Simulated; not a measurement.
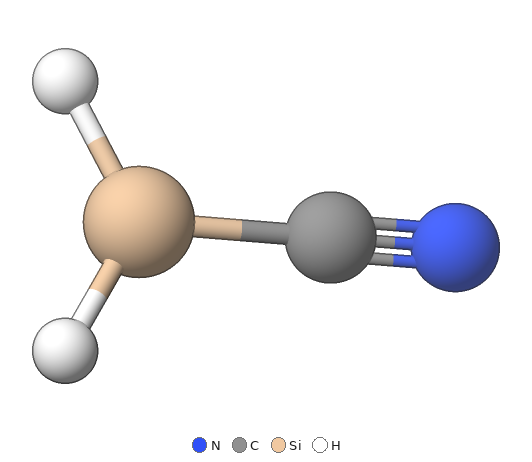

The species has charge +1 and is a spin singlet. The computed structure is the end point of a PBE0-D4/def2-TZVP optimisation. No frequency run is at hand to confirm it as a minimum. Properties computed with RKS PBE0-D4/def2-TZVPP.

What does the calculation give?

The species is CH₂NSi⁺ (`N#C[SiH2+]`).
- HOMO energy (Kohn–Sham orbital): −16.31 eV
- LUMO energy (Kohn–Sham orbital): −10.64 eV
- HOMO–LUMO gap: 5.67 eV

The PBE0-D4/def2-TZVPP run behind this (5 atoms in its input) took 2.5 s (wall time) on 2 threads of Arm Neoverse V1. The host was shared with other jobs. The program was a development build.
